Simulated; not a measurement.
# SiF4 (SiF4): an energy map over bond length Si1–F4 and angle F4–Si1–F2

Aim: map the energy of SiF4 (F4Si) over two coordinates, and find its wells, ridges and stiffness.

The runs use an electronic-structure code; RKS PBE0-D4/def2-SVP.

## Step 1: Where the work starts

5 atoms, charge 0, spin multiplicity 1.

Atoms are counted from 1 here; the program's logs count them from 0.

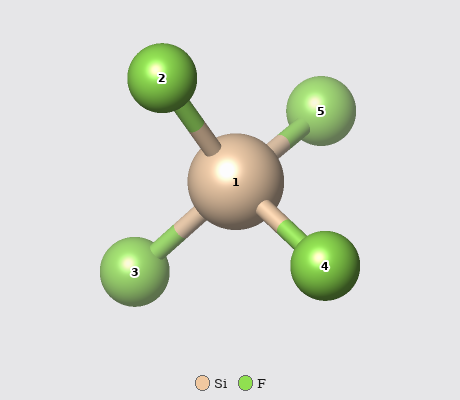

Start geometry, drawn with silicon light orange, fluorine green; atoms are numbered from 1 in the order of the file.

Coordinates:

| atom | x (Å) | y (Å) | z (Å) |
| --- | --- | --- | --- |
| Si1 | 0.0000 | 0.0000 | 0.0000 |
| F2 | 0.0106 | -0.0179 | 1.6026 |
| F3 | 1.5075 | 0.0105 | -0.5441 |
| F4 | -0.7628 | 1.3122 | -0.5146 |
| F5 | -0.7553 | -1.3048 | -0.5439 |

This geometry comes from a loose relaxation at PBE in a small basis, which is not shown.

## Step 2: Relaxing the molecule

Contents of input.yaml:

```yaml
crystal:
  periodic: [false, false, false]
  atoms:
    - { symbol: Si, position_ang: [2.1e-05, -9.0e-06, 8.0e-06] }
    - { symbol: F, position_ang: [0.010576, -0.017921, 1.602601] }
    - { symbol: F, position_ang: [1.507535, 0.010469, -0.544076] }
    - { symbol: F, position_ang: [-0.762824, 1.312228, -0.514634] }
    - { symbol: F, position_ang: [-0.755298, -1.304767, -0.543909] }
basis:
  gaussian: { orbitals: def2-SVP }
hamiltonian:
  xc: pbe0
  dispersion: d4
output:
  forces: true
relax:
  f_tol: 0.003
  max_steps: 120
```

The run is started by

```bash
> dft run input.yaml --threads 1 --pin off --max-ram 2560MiB --backend cpu --events-out ev --progress --plain --runs-dir out
```

Standard output, shortened:

```text
Warning: RAYON_NUM_THREADS=1 ignored (pool sized by the plan → 1); use --threads N
[...]
Functional definition: PBE0
[...]
719 factors; integrals over basis functions are off by at most 4.4e-4 eV
[...]
mean field -18726.93142020 eV, -688.2020361221 hartree, gradient 6.3e-6 eV, S^2 0.000000; 0 other end points of the search recorded, 0 dependent functions left out
[...]
reference -18726.93143720 eV, -688.2020367469 hartree; 25, 25 occupied and 49, 49 virtual orbitals, 719 factors
relax step   1: F+E_penalty+E_count = -18727.00201530 eV  Δ(F+E_penalty+E_count) = +0.000e0 eV  max|allowed force component| = 6.847e-1 eV/Å  Δτ_max = 0.0000 Å  (21 SCF iters, accepted)
[...]
relax step   4: F+E_penalty+E_count = -18727.02509985 eV  Δ(F+E_penalty+E_count) = +1.794e-6 eV  max|allowed force component| = 1.364e-2 eV/Å  Δτ_max = 0.0006 Å  (16 SCF iters, rejected (line search))
[...]
relax step   5: F+E_penalty+E_count = -18727.02510848 eV  Δ(F+E_penalty+E_count) = -6.837e-6 eV  max|allowed force component| = 2.405e-5 eV/Å  Δτ_max = 0.0003 Å  (17 SCF iters, accepted)
719 factors; integrals over basis functions are off by at most 4.3e-4 eV
mean field -18726.95428768 eV, -688.2028764867 hartree, gradient 2.1e-5 eV, S^2 0.000000; 1 other end points of the search recorded, 0 dependent functions left out
[...]
reference -18726.95430482 eV, -688.2028771166 hartree; 25, 25 occupied and 49, 49 virtual orbitals, 719 factors
Total energy: -18727.02512562 eV, -688.2054797329 hartree
Atom 0 at     0.000002    -0.000000    -0.000002 Å, force    -0.000001     0.000000    -0.000000 eV/Å
Atom 1 at     0.010444    -0.017725     1.585986 Å, force    -0.000006     0.000002     0.000024 eV/Å
Atom 2 at     1.491893     0.010337    -0.538458 Å, force     0.000020    -0.000003    -0.000014 eV/Å
Atom 3 at    -0.754904     1.298669    -0.509272 Å, force    -0.000009     0.000023    -0.000002 eV/Å
Atom 4 at    -0.747425    -1.291281    -0.538265 Å, force    -0.000005    -0.000023    -0.000007 eV/Å
Dipole moment:     0.000000    -0.000000     0.000000 e Å
```

Wall time 13 s (1 thread of Intel Xeon Platinum 8259CL at 2.50GHz (Skylake/Cascade Lake), shared host); peak memory 0.15 GiB.

Step by step:

| step | energy from step 1 (eV) | largest force component (eV/Å) |
| --- | --- | --- |
| 1 | 0.0000 | 0.6847 |
| 2 | -0.0166 | 0.3688 |
| 3 | -0.0231 | 0.0121 |
| 4 | -0.0231 | 0.0136 |
| 5 | -0.0231 | 0.0000 |

Close pairs (by a distance rule), those that changed most:

| bond | before (Å) | after (Å) | change (Å) |
| --- | --- | --- | --- |
| Si1–F4 | 1.603 | 1.586 | -0.017 |
| Si1–F5 | 1.603 | 1.586 | -0.017 |
| Si1–F2 | 1.603 | 1.586 | -0.017 |
| Si1–F3 | 1.603 | 1.586 | -0.017 |

## Step 3: Setting up the map

- bond length Si1–F4: 15 values from 1.364 to 2.221 Å
- angle F4–Si1–F2: 15 values from 64.5 to 154.5 °

Nothing else is relaxed (all other coordinates rigid). Energies count from the relaxed molecule at the same level.

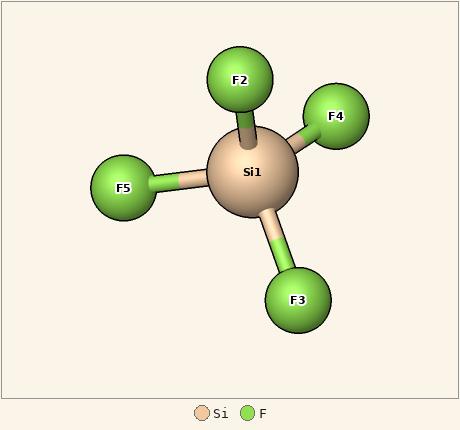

The geometry at bond length Si1–F4 = 1.364 Å, angle F4–Si1–F2 = 103.0°.

Below, 3 of the grid's runs; all are launched alike.

## Step 4: Grid point bond length Si1–F4 = 1.609 Å, angle F4–Si1–F2 = 109.5°

Contents of input.yaml:

```yaml
crystal:
  periodic: [false, false, false]
  atoms:
    - { symbol: Si, position_ang: [2.0e-06, 0.0, -2.0e-06] }
    - { symbol: F, position_ang: [0.010444, -0.017725, 1.585986] }
    - { symbol: F, position_ang: [1.491893, 0.010337, -0.538458] }
    - { symbol: F, position_ang: [-0.765663, 1.317178, -0.51738] }
    - { symbol: F, position_ang: [-0.747425, -1.291281, -0.538265] }
basis:
  gaussian: { orbitals: def2-SVP }
hamiltonian:
  xc: pbe0
  dispersion: d4
output:
  forces: true
```

The run is started by

```bash
> dft run input.yaml --threads 1 --pin off --max-ram 2560MiB --backend cpu --events-out ev --progress --plain --runs-dir out
```

Standard output, shortened:

```text
Warning: RAYON_NUM_THREADS=1 ignored (pool sized by the plan → 1); use --threads N
[...]
[... 1 set-up line as earlier in the session ...]
[...]
678 factors; integrals over basis functions are off by at most 4.7e-4 eV
[...]
mean field -18726.94414539 eV, -688.2025037645 hartree, gradient 3.2e-5 eV, S^2 0.000000; 0 other end points of the search recorded, 0 dependent functions left out
[...]
reference -18726.94416249 eV, -688.2025043928 hartree; 25, 25 occupied and 49, 49 virtual orbitals, 678 factors
Total energy: -18727.01490592 eV, -688.2051041658 hartree
Atom 0 at     0.000002     0.000000    -0.000002 Å, force    -0.379906     0.653552    -0.259790 eV/Å
Atom 1 at     0.010444    -0.017725     1.585986 Å, force    -0.011009     0.018938    -0.018808 eV/Å
Atom 2 at     1.491893     0.010337    -0.538458 Å, force    -0.020221     0.017277    -0.002492 eV/Å
Atom 3 at    -0.765663     1.317178    -0.517380 Å, force     0.416140    -0.715888     0.283583 eV/Å
Atom 4 at    -0.747425    -1.291281    -0.538265 Å, force    -0.005005     0.026120    -0.002493 eV/Å
Dipole moment:     0.008720    -0.015002     0.006296 e Å
```

It took 2.2 s on 1 thread of Intel Xeon Platinum 8259CL at 2.50GHz (Skylake/Cascade Lake), shared host; peak memory 0.14 GiB.

Energy on the map's scale: 1.0 kJ/mol.

## Step 5: Grid point bond length Si1–F4 = 1.364 Å, angle F4–Si1–F2 = 103.0°

input.yaml: that of step 4 with these lines changed.

```diff
@@ -6,3 +6,3 @@
     - { symbol: F, position_ang: [1.491893, 0.010337, -0.538458] }
-    - { symbol: F, position_ang: [-0.765663, 1.317178, -0.51738] }
+    - { symbol: F, position_ang: [-0.669845, 1.152367, -0.289572] }
     - { symbol: F, position_ang: [-0.747425, -1.291281, -0.538265] }
```

The run is started by

```bash
> dft run input.yaml --threads 1 --pin off --max-ram 2560MiB --backend cpu --events-out ev --progress --plain --runs-dir out
```

Standard output, shortened:

```text
Warning: RAYON_NUM_THREADS=1 ignored (pool sized by the plan → 1); use --threads N
[...]
[... 1 set-up line as earlier in the session ...]
[...]
677 factors; integrals over basis functions are off by at most 4.5e-4 eV
[...]
mean field -18725.35996187 eV, -688.1442860939 hartree, gradient 9.5e-6 eV, S^2 0.000000; 0 other end points of the search recorded, 0 dependent functions left out
[...]
reference -18725.35997927 eV, -688.1442867333 hartree; 25, 25 occupied and 49, 49 virtual orbitals, 677 factors
Total energy: -18725.43145167 eV, -688.1469132957 hartree
Atom 0 at     0.000002     0.000000    -0.000002 Å, force     7.795931   -13.411582     4.116618 eV/Å
Atom 1 at     0.010444    -0.017725     1.585986 Å, force     0.337934    -0.581307     0.520535 eV/Å
Atom 2 at     1.491893     0.010337    -0.538458 Å, force     0.074998    -0.109440    -0.121591 eV/Å
Atom 3 at    -0.669845     1.152367    -0.289572 Å, force    -8.266825    14.221671    -4.393973 eV/Å
Atom 4 at    -0.747425    -1.291281    -0.538265 Å, force     0.057962    -0.119343    -0.121589 eV/Å
Dipole moment:    -0.072820     0.125262    -0.127549 e Å
```

It took 2.4 s on 1 thread of Intel Xeon Platinum 8259CL at 2.50GHz (Skylake/Cascade Lake), shared host; peak memory 0.14 GiB.

On the map this point reads 154 kJ/mol.

## Step 6: Grid point bond length Si1–F4 = 1.609 Å, angle F4–Si1–F2 = 141.6°

input.yaml: that of step 5 with these lines changed.

```diff
@@ -6,3 +6,3 @@
     - { symbol: F, position_ang: [1.491893, 0.010337, -0.538458] }
-    - { symbol: F, position_ang: [-0.669845, 1.152367, -0.289572] }
+    - { symbol: F, position_ang: [-0.510499, 0.878083, -1.247896] }
     - { symbol: F, position_ang: [-0.747425, -1.291281, -0.538265] }
```

The run is started by

```bash
> dft run input.yaml --threads 1 --pin off --max-ram 2560MiB --backend cpu --events-out ev --progress --plain --runs-dir out
```

Standard output, shortened:

```text
Warning: RAYON_NUM_THREADS=1 ignored (pool sized by the plan → 1); use --threads N
[...]
[... 1 set-up line as earlier in the session ...]
[...]
681 factors; integrals over basis functions are off by at most 4.6e-4 eV
[...]
mean field -18725.88577240 eV, -688.1636092745 hartree, gradient 8.3e-5 eV, S^2 0.000000; 0 other end points of the search recorded, 0 dependent functions left out
[...]
reference -18725.88578938 eV, -688.1636098984 hartree; 25, 25 occupied and 49, 49 virtual orbitals, 681 factors
Total energy: -18725.95644997 eV, -688.1662066273 hartree
Atom 0 at     0.000002     0.000000    -0.000002 Å, force     0.617409    -1.062651    -3.031752 eV/Å
Atom 1 at     0.010444    -0.017725     1.585986 Å, force    -0.448792     0.772052    -0.366463 eV/Å
Atom 2 at     1.491893     0.010337    -0.538458 Å, force     1.090596    -0.312806     1.031421 eV/Å
Atom 3 at    -0.510499     0.878083    -1.247896 Å, force    -0.991392     1.705800     1.335256 eV/Å
Atom 4 at    -0.747425    -1.291281    -0.538265 Å, force    -0.267821    -1.102395     1.031539 eV/Å
Dipole moment:    -0.106320     0.182967     0.356231 e Å
```

It took 2.3 s on 1 thread of Intel Xeon Platinum 8259CL at 2.50GHz (Skylake/Cascade Lake), shared host; peak memory 0.15 GiB.

That is 103 kJ/mol from the zero.

## Step 7: The map

225 points were computed. Energies in kJ/mol, from the relaxed molecule at the same level:

```
angle F4–Si1–F2 (°) ↓, bond length Si1–F4 (Å) →  1.364  1.425  1.486  1.548  1.609  1.670  1.731  1.792  1.853  1.915  1.976  2.037  2.098  2.159  2.221
                                          154.5    415    320    259    223    207    205    213    228    248    273    299    326    354    382    410
                                          148.0    338    248    192    161    149    151    163    181    205    232    261    291    321    351    381
                                          141.6    278    192    139    112    103    108    122    144    170    199    230    262    294    325    357
                                          135.2    231    147     98     73     66     73     90    113    141    172    205    238    271    304    337
                                          128.8    195    113     66     43     38     47     65     90    119    152    185    219    254    287    321
                                          122.3    169     89     42     21     18     28     47     73    103    136    171    206    241    275    309
                                          115.9    153     74     28      8      5     16     36     62     93    127    162    197    233    268    302
                                          109.5    148     69     24      3      1     12     32     59     90    124    159    194    230    265    300
                                          103.0    154     74     29      8      6     16     36     63     93    127    162    198    233    268    302
                                           96.6    172     92     45     23     20     30     49     75    105    138    172    207    242    276    310
                                           90.2    206    124     76     52     47     55     72     96    125    157    190    224    258    291    324
                                           83.8    262    176    124     97     89     94    109    130    157    186    217    249    281    313    345
                                           77.3    353    260    203    170    156    156    166    183    205    231    258    287    316    345    374
                                           70.9    493    392    325    282    260    251    253    262    277    296    318    341    365    390    415
                                           64.5    718    603    522    465    427    404    392    388    391    398    409    423    439    456    475
```

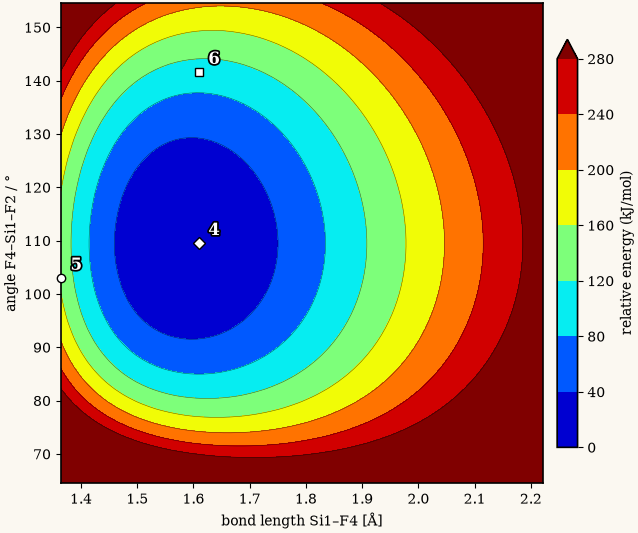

The map; numbers mark the steps of this session that print a point's run. In the figure: filled contours, one colour for all values above the top of the scale. Between grid points the surface is interpolated.

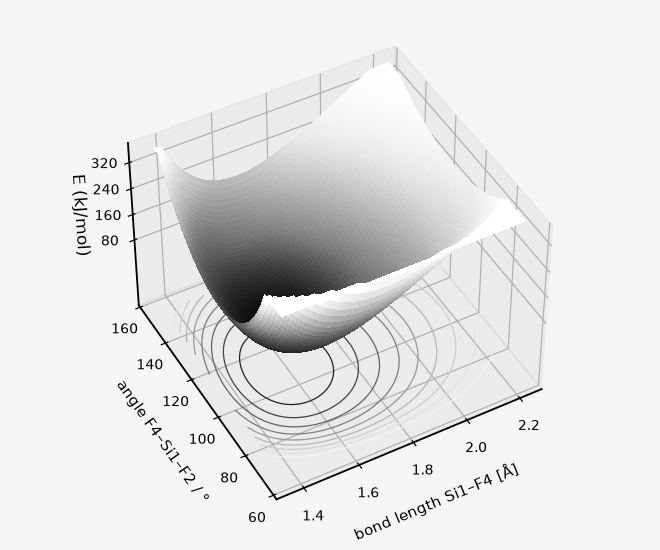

The same map in relief. Drawn: a relief with its contours projected below, the highest walls cut off. Between grid points the surface is interpolated.

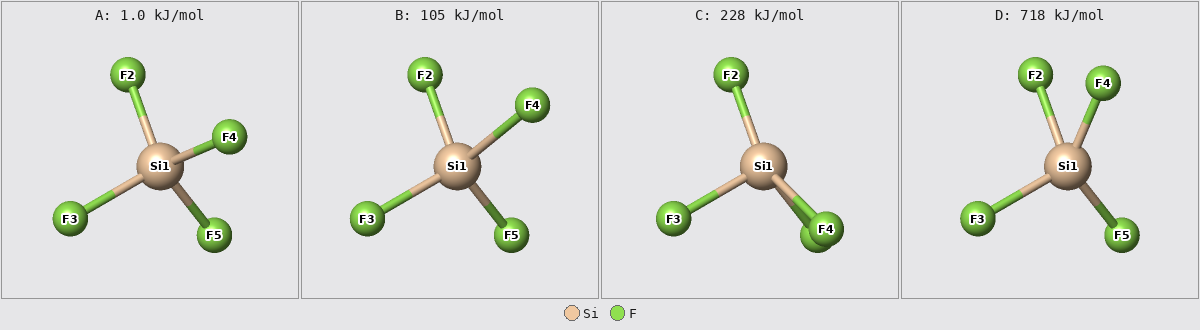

Structures on the grid, at one scale: A at bond length Si1–F4 = 1.609 Å, angle F4–Si1–F2 = 109.5°; B at bond length Si1–F4 = 1.853 Å, angle F4–Si1–F2 = 96.6°; C at bond length Si1–F4 = 1.792 Å, angle F4–Si1–F2 = 154.5°; D at bond length Si1–F4 = 1.364 Å, angle F4–Si1–F2 = 64.5°.

On the same grid, largest force on an atom (eV/Å):

```
angle F4–Si1–F2 (°) ↓, bond length Si1–F4 (Å) →  1.364  1.425  1.486  1.548  1.609  1.670  1.731  1.792  1.853  1.915  1.976  2.037  2.098  2.159  2.221
                                          154.5   20.6   14.0    9.2    5.8    4.3    5.2    6.0    6.5    6.8    6.9    6.9    6.8    6.6    6.4    6.1
                                          148.0   19.4   12.8    8.0    4.8    3.8    4.7    5.6    6.1    6.5    6.6    6.6    6.5    6.3    6.1    5.8
                                          141.6   18.6   12.0    7.2    3.9    3.3    4.3    5.1    5.7    6.1    6.2    6.3    6.2    6.0    5.8    5.5
                                          135.2   18.0   11.3    6.5    3.2    2.7    3.8    4.7    5.3    5.7    5.9    5.9    5.8    5.7    5.6    5.4
                                          128.8   17.5   10.9    6.0    2.6    2.2    3.3    4.3    5.0    5.4    5.7    5.8    5.9    5.8    5.7    5.5
                                          122.3   17.2   10.5    5.7    2.2    1.6    2.9    4.0    4.9    5.4    5.8    5.9    6.0    5.9    5.8    5.6
                                          115.9   17.0   10.3    5.4    1.8    1.1    2.7    4.0    4.9    5.5    5.8    6.0    6.0    6.0    5.8    5.7
                                          109.5   17.0   10.3    5.4    1.7    0.9    2.7    4.0    4.9    5.5    5.9    6.0    6.1    6.0    5.9    5.7
                                          103.0   17.0   10.3    5.4    1.9    1.1    2.7    4.0    4.9    5.5    5.8    6.0    6.0    6.0    5.8    5.7
                                           96.6   17.3   10.6    5.8    2.3    1.6    2.9    4.0    4.8    5.4    5.8    5.9    6.0    5.9    5.8    5.6
                                           90.2   17.8   11.1    6.4    3.1    2.2    3.3    4.3    4.9    5.3    5.6    5.8    5.8    5.8    5.7    5.5
                                           83.8   18.8   12.2    7.5    4.4    3.0    3.8    4.6    5.3    5.6    5.8    5.8    5.8    5.6    5.5    5.3
                                           77.3   20.6   14.2    9.6    6.5    4.8    4.3    5.1    5.6    6.0    6.1    6.1    6.0    5.9    5.6    5.4
                                           70.9   23.9   17.7   13.2   10.0    7.9    6.7    5.9    6.0    6.3    6.4    6.4    6.3    6.1    5.9    5.6
                                           64.5   29.8   23.8   19.4   15.9   13.3   11.5   10.1    8.9    7.8    6.8    6.6    6.5    6.3    6.1    5.8
```

The dipole moment (D) at each point:

```csv
"angle F4–Si1–F2 (°) ↓, bond length Si1–F4 (Å) →",1.364,1.425,1.486,1.548,1.609,1.670,1.731,1.792,1.853,1.915,1.976,2.037,2.098,2.159,2.221
154.5,2.63,2.62,2.62,2.64,2.68,2.74,2.81,2.89,2.99,3.09,3.20,3.30,3.41,3.52,3.63
148.0,2.34,2.31,2.30,2.31,2.34,2.40,2.47,2.56,2.66,2.77,2.88,3.00,3.12,3.24,3.37
141.6,2.04,1.99,1.96,1.96,1.99,2.04,2.12,2.21,2.32,2.44,2.57,2.70,2.83,2.97,3.10
135.2,1.73,1.66,1.61,1.60,1.62,1.67,1.75,1.85,1.98,2.11,2.25,2.40,2.55,2.70,2.85
128.8,1.43,1.33,1.25,1.22,1.23,1.29,1.38,1.50,1.64,1.80,1.96,2.13,2.29,2.46,2.62
122.3,1.14,1.00,0.89,0.83,0.83,0.90,1.01,1.16,1.33,1.52,1.71,1.89,2.08,2.26,2.44
115.9,0.92,0.73,0.56,0.44,0.42,0.53,0.70,0.90,1.11,1.32,1.53,1.73,1.93,2.13,2.32
109.5,0.84,0.61,0.39,0.15,0.09,0.32,0.56,0.79,1.02,1.25,1.47,1.68,1.88,2.08,2.27
103.0,0.93,0.74,0.56,0.44,0.43,0.54,0.71,0.90,1.11,1.32,1.53,1.74,1.93,2.13,2.32
96.6,1.15,1.01,0.90,0.84,0.84,0.90,1.02,1.17,1.34,1.52,1.71,1.89,2.08,2.26,2.44
90.2,1.45,1.35,1.28,1.24,1.25,1.30,1.39,1.51,1.64,1.80,1.96,2.12,2.29,2.45,2.62
83.8,1.78,1.70,1.66,1.64,1.65,1.70,1.77,1.87,1.98,2.12,2.25,2.40,2.54,2.69,2.84
77.3,2.12,2.07,2.04,2.03,2.05,2.09,2.16,2.24,2.34,2.45,2.57,2.69,2.82,2.95,3.08
70.9,2.43,2.40,2.39,2.40,2.43,2.47,2.52,2.60,2.68,2.78,2.88,2.99,3.10,3.21,3.32
64.5,2.64,2.65,2.68,2.72,2.76,2.81,2.87,2.93,3.00,3.08,3.17,3.26,3.35,3.45,3.55
```

## Step 8: Outcome

```
                       quantity                                                                                                                                                       value
                   lowest point                                                                                          bond length Si1–F4 = 1.609 Å, angle F4–Si1–F2 = 109.5°, 1.0 kJ/mol
         highest computed point                                                                          bond length Si1–F4 = 1.364 Å, angle F4–Si1–F2 = 64.5°, 717 kJ/mol above the lowest
largest force on an atom (eV/Å)     0.9 at bond length Si1–F4 = 1.609 Å, angle F4–Si1–F2 = 109.5° to 29.8 at bond length Si1–F4 = 1.364 Å, angle F4–Si1–F2 = 64.5°; 0.9 at the lowest point
              dipole moment (D)  0.09 at bond length Si1–F4 = 1.609 Å, angle F4–Si1–F2 = 109.5° to 3.63 at bond length Si1–F4 = 2.221 Å, angle F4–Si1–F2 = 154.5°; 0.09 at the lowest point
        time for the whole task                                                                                                                            8.9 min on 1 thread, shared host
```

What this shows: The lowest computed point is at bond length Si1–F4 = 1.609 Å, angle F4–Si1–F2 = 109.5°, 1.0 kJ/mol from the relaxed molecule at the same level. The grid is coarse, so the lowest point of the scanned range may lie between grid points; coordinates that were held can hide deeper minima. The grid shows no other well, apart from its symmetry copies. The highest computed point, bond length Si1–F4 = 1.364 Å, angle F4–Si1–F2 = 64.5°, lies 717 kJ/mol above the lowest. Round the minimum the two coordinates are nearly uncoupled.
